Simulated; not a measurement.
# C2H3ClF2: harmonic frequencies at the relaxed geometry

At which frequencies does C2H3ClF2 vibrate? A script is to give harmonic frequencies at the relaxed geometry; the system is C2H3ClF2.

Program: the Python package of the program. Level of theory: CAM-B3LYP/def2-SVP. These are calculated values, not measurements.

## (1) Starting point

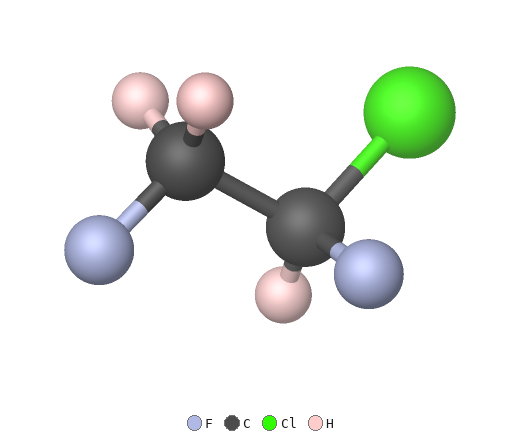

The structure that the script starts from, seen from a chosen angle (fluorine light blue, carbon dark grey, chlorine green, hydrogen pink).

No structure file is read: the coordinates are typed or built in the script.

## (2) Script

freq_c2h3clf2.py

```python
'''Vibrations of C2H3ClF2.'''

import dft as az
from ase import Atoms
from ase.thermochemistry import IdealGasThermo
import numpy as np

GEOMETRY = '''
F    -0.37670   -0.78790    1.60290
C     0.28020    0.03560    0.72540
C    -0.36880   -0.05040   -0.66890
F    -0.01720   -1.27290   -1.18400
Cl    0.35710    1.16560   -1.75970
H     0.25710    1.07460    1.11840
H     1.34200   -0.32360    0.73040
H    -1.38160    0.10190   -0.62030
'''


def main() -> None:
    molecule = az.Crystal.molecule()
    for line in GEOMETRY.strip().splitlines():
        symbol, *xyz = line.split()
        molecule = molecule.atom(symbol, [float(v) for v in xyz])

    job = (
        molecule.calculation()
        .basis(gaussian='def2-SVP')
        .functional('CAM-B3LYP')
    )
    symbols = [site.symbol for site in molecule.cartesian_sites]
    start = np.array([site.position_ang for site in molecule.cartesian_sites], dtype=float)
    def progress(event):
        if event['event'] == 'relax_step':
            row = event['data']
            print(f'step {row["step"]:3d}  E = {row["lagrangian_ev"]:.6f} eV  max force {row["allowed_force_max_ev_ang"]:.4f} eV/A')


    r = job.relax(force_tolerance=0.003).session().plan().execute(on_event=progress).report
    end = np.array(r['positions_ang'])

    print('bond        before    after (A)')
    for i, j in [(0, 1), (1, 2), (1, 5), (1, 6), (2, 3), (2, 4), (2, 7)]:
        d0, d1 = (np.linalg.norm(xyz[i] - xyz[j]) for xyz in (start, end))
        print(f'{symbols[i]}{i}-{symbols[j]}{j}'.ljust(10), f'{d0:8.4f} {d1:8.4f}')

    # frequencies need a stationary point, so they are taken at the relaxed geometry
    minimum = az.Crystal.molecule()
    for symbol, xyz in zip(symbols, end):
        minimum = minimum.atom(symbol, xyz.tolist())
    vibrating = (
        minimum.calculation()
        .basis(gaussian='def2-SVP')
        .functional('CAM-B3LYP')
        .phonons(temperatures=(298.15, 498.15, 100))
    )
    vib = vibrating.run(threads=1).report['vibrations']
    sums = vib['harmonic_sums']
    modes = [m['omega_inv_cm'] for m in sums['modes_at_gamma'] if m['rigid_motion'] == 'no']
    for number, w in enumerate(modes, start=1):
        print(f'mode {number:2d} {w:9.1f} 1/cm {w / 8065.544 * 1000:8.2f} meV')
    print('imaginary modes:', sum(w < 0 for w in modes), ' zero-point energy:', round(sums['zero_point_energy_ev'], 4), 'eV')
    # rigid rotor and ideal gas, symmetry number taken as one
    gas = IdealGasThermo(vib_energies=[w / 8065.544 for w in modes if w > 0], geometry='linear' if len(modes) == 3 * len(symbols) - 5 else 'nonlinear',
                         atoms=Atoms(symbols, positions=end), symmetrynumber=1, spin=0.0)
    print(f'H(298 K) - E = {gas.get_enthalpy(298.15, verbose=False):.4f} eV')
    print(f'S(298 K, 1 bar) = {96485.33 * gas.get_entropy(298.15, 1e5, verbose=False):.1f} J/(mol K) with symmetry number 1')


if __name__ == '__main__':
    main()
```

## (3) What the engine is handed

The package turns the script's settings into the engine's input (first run):

```yaml
crystal:
  periodic: [false, false, false]
  atoms:
    - { symbol: F, position_ang: [-0.3767, -0.7879, 1.6029] }
    - { symbol: C, position_ang: [0.2802, 0.0356, 0.7254] }
    - { symbol: C, position_ang: [-0.3688, -0.0504, -0.6689] }
    - { symbol: F, position_ang: [-0.0172, -1.2729, -1.184] }
    - { symbol: Cl, position_ang: [0.3571, 1.1656, -1.7597] }
    - { symbol: H, position_ang: [0.2571, 1.0746, 1.1184] }
    - { symbol: H, position_ang: [1.342, -0.3236, 0.7304] }
    - { symbol: H, position_ang: [-1.3816, 0.1019, -0.6203] }
basis:
  gaussian:
    orbitals: def2-SVP
hamiltonian:
  xc: cam_b3lyp
relax:
  f_tol: 0.003
```

## (4) Launch

Launch:

```
$ python freq_c2h3clf2.py
```

The log of the run:

```text
step   1  E = -20066.873582 eV  max force 4.7974 eV/A
step   2  E = -20067.087438 eV  max force 1.0051 eV/A
step   3  E = -20067.105155 eV  max force 0.1110 eV/A
step   4  E = -20067.106257 eV  max force 0.0466 eV/A
step   5  E = -20067.106737 eV  max force 0.0435 eV/A
step   6  E = -20067.106824 eV  max force 0.0056 eV/A
step   7  E = -20067.106829 eV  max force 0.0008 eV/A
bond        before    after (A)
F0-C1        1.3710   1.3668
C1-C2        1.5403   1.5098
C1-H5        1.1111   1.1008
C1-H6        1.1209   1.1019
C2-F3        1.3724   1.3503
C2-Cl4       1.7876   1.7818
C2-H7        1.0253   1.0996
mode  1     131.8 1/cm    16.34 meV
mode  2     224.9 1/cm    27.88 meV
mode  3     341.8 1/cm    42.37 meV
mode  4     422.4 1/cm    52.37 meV
mode  5     481.8 1/cm    59.74 meV
mode  6     835.2 1/cm   103.55 meV
mode  7     937.3 1/cm   116.21 meV
mode  8    1124.1 1/cm   139.37 meV
mode  9    1150.0 1/cm   142.58 meV
mode 10    1177.3 1/cm   145.96 meV
mode 11    1260.1 1/cm   156.24 meV
mode 12    1288.2 1/cm   159.71 meV
mode 13    1397.5 1/cm   173.27 meV
mode 14    1452.0 1/cm   180.02 meV
mode 15    1486.1 1/cm   184.26 meV
mode 16    3081.9 1/cm   382.10 meV
mode 17    3131.6 1/cm   388.27 meV
mode 18    3153.3 1/cm   390.95 meV
imaginary modes: 0  zero-point energy: 1.4306 eV
H(298 K) - E = 1.5964 eV
S(298 K, 1 bar) = 312.0 J/(mol K) with symmetry number 1
```

Run time: 2.9 min. Hardware: 1 thread of Intel Xeon Platinum 8488C (Sapphire Rapids), shared host; peak memory 0.34 GiB.

## (5) Inputs of later runs

The engine's inputs for the other runs:

Run 2, against run 1:

```diff
@@ -4,8 +4,8 @@
-    - { symbol: F, position_ang: [-0.3767, -0.7879, 1.6029] }
-    - { symbol: C, position_ang: [0.2802, 0.0356, 0.7254] }
-    - { symbol: C, position_ang: [-0.3688, -0.0504, -0.6689] }
-    - { symbol: F, position_ang: [-0.0172, -1.2729, -1.184] }
-    - { symbol: Cl, position_ang: [0.3571, 1.1656, -1.7597] }
-    - { symbol: H, position_ang: [0.2571, 1.0746, 1.1184] }
-    - { symbol: H, position_ang: [1.342, -0.3236, 0.7304] }
-    - { symbol: H, position_ang: [-1.3816, 0.1019, -0.6203] }
+    - { symbol: F, position_ang: [-0.36059987936946714, -0.8208432579496846, 1.5721820200067753] }
+    - { symbol: C, position_ang: [0.2930830843361652, 0.03447458598118532, 0.7300359427725139] }
+    - { symbol: C, position_ang: [-0.3182306343271481, -0.0702097730398262, -0.6465249633390154] }
+    - { symbol: F, position_ang: [-0.10192272835495166, -1.3027135320504346, -1.153830077881934] }
+    - { symbol: Cl, position_ang: [0.42409939759997356, 1.1571880113148845, -1.703509089485917] }
+    - { symbol: H, position_ang: [0.1985371972574571, 1.0669252618994962, 1.0999287691583843] }
+    - { symbol: H, position_ang: [1.3584843853940765, -0.24032396846339105, 0.6703700716138414] }
+    - { symbol: H, position_ang: [-1.4013508225361053, 0.11840267230777039, -0.6244526728446476] }
@@ -17,2 +17,5 @@
-relax:
-  f_tol: 0.003
+phonons:
+  temperatures:
+    t_min: 298.15
+    t_max: 498.15
+    t_step: 100.0
```

Lines on the test bed's own set-up are left out of the output.

A comment line of the script is reworded here; the code is as run.

## (6) What each run gave

One row for each of the 2 runs:

| run | kind of run | energy from run 1 (eV) | SCF cycles in all | CPU time (s) |
| --- | --- | --- | --- | --- |
| 1 | relaxation | 0.0000 | 71 | 29 |
| 2 | phonons | 0.0000 | 304 | 140 |

## (7) Path of the relaxation of run 1

Step by step:

| step | E - E(step 1) (eV) | largest force component (eV/Å) |
| --- | --- | --- |
| 1 | 0.0000 | 4.7974 |
| 2 | -0.2139 | 1.0051 |
| 3 | -0.2316 | 0.1110 |
| 4 | -0.2327 | 0.0466 |
| 5 | -0.2332 | 0.0435 |
| 6 | -0.2332 | 0.0056 |
| 7 | -0.2332 | 0.0008 |

Step 1 is the start.

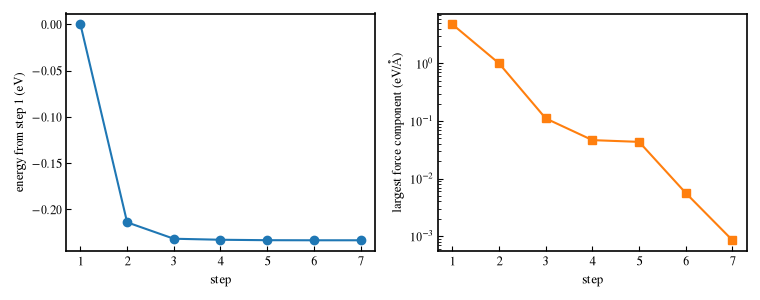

Energy and largest force along the relaxation.

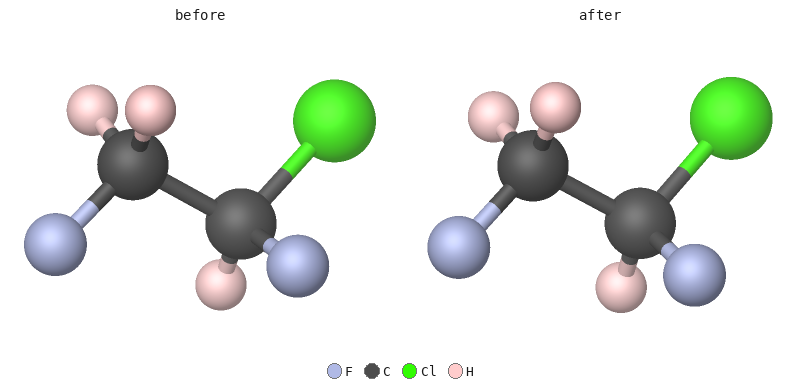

Before and after, at one scale.

Before: Bond lengths: F1–C2 1.371 Å, C2–C3 1.540 Å, C3–F4 1.372 Å, C3–Cl5 1.788 Å, C2–H6 1.111 Å, C2–H7 1.121 Å, C3–H8 1.025 Å. Angles: F1–C2–C3 110.1°, F1–C2–H6 109.0°, F1–C2–H7 105.0°, C3–C2–H6 111.3°, C3–C2–H7 112.7°, H6–C2–H7 108.5°, C2–C3–F4 106.4°, C2–C3–Cl5 110.1°, C2–C3–H8 111.4°, F4–C3–Cl5 105.8°, F4–C3–H8 113.8°, Cl5–C3–H8 109.2°.

After: Bond lengths: F1–C2 1.367 Å, C2–C3 1.510 Å, C3–F4 1.350 Å, C3–Cl5 1.782 Å, C2–H6 1.101 Å, C2–H7 1.102 Å, C3–H8 1.100 Å. Angles: F1–C2–C3 108.9°, F1–C2–H6 109.8°, F1–C2–H7 109.9°, C3–C2–H6 109.7°, C3–C2–H7 109.0°, H6–C2–H7 109.6°, C2–C3–F4 109.9°, C2–C3–Cl5 108.9°, C2–C3–H8 111.6°, F4–C3–Cl5 109.8°, F4–C3–H8 108.8°, Cl5–C3–H8 107.7°.

## (8) Harmonic frequencies

Frequencies (cm⁻¹; negative: imaginary): 132, 225, 342, 422, 482, 835, 937, 1124, 1150, 1177, 1260, 1288, 1397, 1452, 1486, 3082, 3132, 3153.

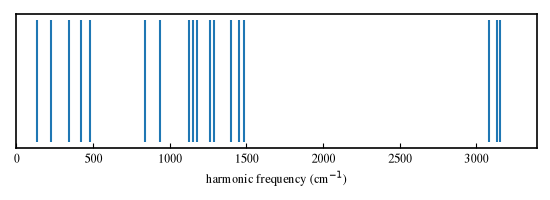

The harmonic frequencies as lines of equal height (no intensities).

## (9) Summary of results

| quantity | value |
| --- | --- |
| runs compared | 2 |
| moves of the relaxation of run 1 | 6 |
| energy gained in run 1 | 0.233 eV |
| last largest force component of run 1 | 0.0008 eV/Å |
| highest frequency | 3153 cm⁻¹ |
| imaginary modes | 0 |
| zero-point energy | 1.431 eV |

**Reading.** In CPU time, run 2 (phonons) cost about 4.8 times as much as run 1 (relaxation). Run 1: After 6 moves the largest shift is 0.104 Å, of atom 7 (H). All frequencies are real, so the geometry is a minimum. The values are harmonic; measured fundamentals also hold anharmonic shifts, mostly downward for stretches. The frequencies are harmonic and unscaled, in a modest basis. The result belongs to the one conformer reached from this start, and soft torsions count as harmonic oscillators. The entropy takes a symmetry number of 1; a symmetric molecule's is lower by R ln(sigma).
